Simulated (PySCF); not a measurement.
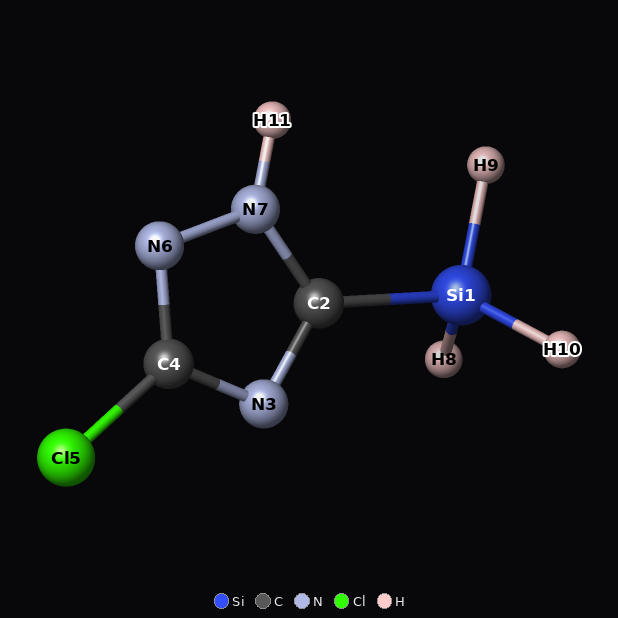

The geometry was computed by an optimisation with PBE0-D3(BJ)/def2-SVP. No frequency run is at hand to confirm it as a minimum. Method: delta-SCF UKS B3LYP, pcX-2 on the ionised atom, pcseg-1 elsewhere, spin-free X2C (PySCF 2.14.0).

Give the core-electron binding energies (to vacuum; p and d levels without spin–orbit splitting) of Si1 1s, Si1 2p, C2 1s, N3 1s, C4 1s, Cl5 1s, Cl5 2p, N6 1s, N7 1s.

```csv
atom,level,binding energy (eV)
Si1,1s,1846.0
Si1,2p,107.7
C2,1s,292.3
N3,1s,405.0
C4,1s,293.3
Cl5,1s,2826.9
Cl5,2p,206.8
N6,1s,405.7
N7,1s,407.6
```

Cost: the PySCF run behind this (11 atoms in its input) needed 86 s (wall time) on one thread of Arm Neoverse V1, with a peak memory of 0.72 GiB. The host was shared, so the time is rough.
